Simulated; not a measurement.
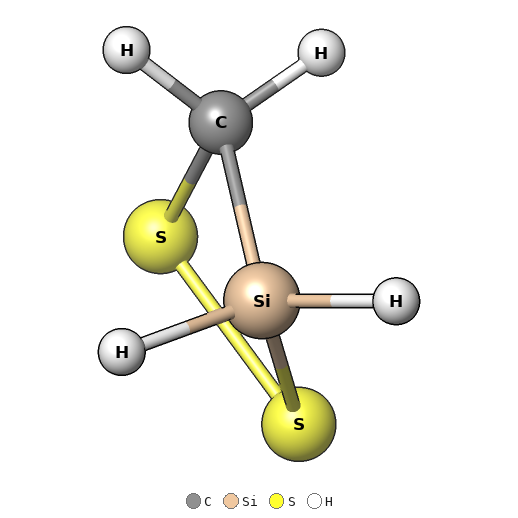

Starting geometry of the run.

Input:

```yaml
crystal:
  periodic: [false, false, false]
  atoms:
    - {symbol: C, position_ang: [-0.513568, 0.770941, -0.338988]}
    - {symbol: Si, position_ang: [0.283573, -0.571450, 0.699506]}
    - {symbol: S, position_ang: [1.684464, -0.929757, -0.879208]}
    - {symbol: S, position_ang: [0.062144, -0.013836, -1.887464]}
    - {symbol: H, position_ang: [-1.602032, 0.823689, -0.319383]}
    - {symbol: H, position_ang: [-0.077891, 1.764774, -0.224590]}
    - {symbol: H, position_ang: [0.911988, -0.198744, 1.993967]}
    - {symbol: H, position_ang: [-0.656577, -1.702716, 0.900460]}
basis:
  gaussian: {orbitals: def2-SVP}
hamiltonian: {xc: {name: r2SCAN}, dispersion: rvv10}
md: {timestep: 1 fs, n_steps: 20, ensemble: nve, temperature: 300, initial_velocities: maxwell_boltzmann, seed: 670}
```

It was started with:

```sh
dft run in.yaml --threads 2 --pin off --events-out ev --progress --plain --max-ram 4352MiB
```

What the program printed (its end):

```
mean field -30635.36968665 eV, -1125.8290705851 hartree, gradient 2.0e-5 eV, S^2 0.000000; 1 other end points of the search recorded, 0 dependent functions left out
the calculation of the forces begins
reference -30635.36969514 eV, -1125.8290708969 hartree; 28, 28 occupied and 60, 60 virtual orbitals, 996 factors
md step    18: t =    18.00 fs  T =   224.4 K  F+E_penalty+E_count = -30635.36968665 eV  E_kin = 0.174002 eV  conserved = -30635.19568498 eV  (29 SCF iters)
these checks for a lower state are left out or cut short: starts, cluster_reference, orbital_swaps, neighbouring_geometries, increment
996 factors; their error is unknown
mean field -30635.37308350 eV, -1125.8291954169 hartree, gradient 2.0e-5 eV, S^2 0.000000; 0 other end points of the search recorded, 0 dependent functions left out
the calculation of the forces begins
reference -30635.37309197 eV, -1125.8291957283 hartree; 28, 28 occupied and 60, 60 virtual orbitals, 996 factors
md step    19: t =    19.00 fs  T =   229.3 K  F+E_penalty+E_count = -30635.37308350 eV  E_kin = 0.177843 eV  conserved = -30635.19524010 eV  (31 SCF iters)
these checks for a lower state are left out or cut short: starts, cluster_reference, orbital_swaps, neighbouring_geometries, increment
996 factors; their error is unknown
mean field -30635.37358182 eV, -1125.8292137298 hartree, gradient 2.1e-5 eV, S^2 0.000000; 0 other end points of the search recorded, 0 dependent functions left out
the calculation of the forces begins
reference -30635.37359029 eV, -1125.8292140411 hartree; 28, 28 occupied and 60, 60 virtual orbitals, 996 factors
996 factors; their error is unknown
mean field -30635.37358182 eV, -1125.8292137298 hartree, gradient 2.0e-5 eV, S^2 0.000000; 1 other end points of the search recorded, 0 dependent functions left out
the calculation of the forces begins
reference -30635.37359029 eV, -1125.8292140411 hartree; 28, 28 occupied and 60, 60 virtual orbitals, 996 factors
md step    20: t =    20.00 fs  T =   230.4 K  F+E_penalty+E_count = -30635.37358182 eV  E_kin = 0.178660 eV  conserved = -30635.19492134 eV  (29 SCF iters)
Total energy: -30635.37359029 eV, -1125.8292140411 hartree
Atom 0 at    -0.504552     0.755839    -0.325350 Å, force     0.314383    -0.043257    -0.485605 eV/Å
Atom 1 at     0.263235    -0.570039     0.756391 Å, force     0.549698     0.126588    -0.517516 eV/Å
Atom 2 at     1.697146    -0.931938    -0.912581 Å, force     0.129602    -0.145802     0.979496 eV/Å
Atom 3 at     0.067103    -0.010606    -1.909406 Å, force    -0.401067     0.193678    -0.274281 eV/Å
Atom 4 at    -1.579097     0.843374    -0.369782 Å, force    -0.853711    -0.043688     0.158734 eV/Å
Atom 5 at    -0.092274     1.763452    -0.240217 Å, force     0.298720     0.280076     0.175325 eV/Å
Atom 6 at     0.805792    -0.094810     2.075878 Å, force     0.058422    -0.226901    -0.183863 eV/Å
Atom 7 at    -0.660777    -1.717747     0.896455 Å, force    -0.096047    -0.140695     0.147710 eV/Å
Dipole moment:    -0.295665     0.202371     0.452699 e Å
```

The run converged.

The run behind this (8 atoms in its input) took 1.9 min of wall time on 2 threads of Arm Neoverse V1. The host was shared, and the program was a development build.
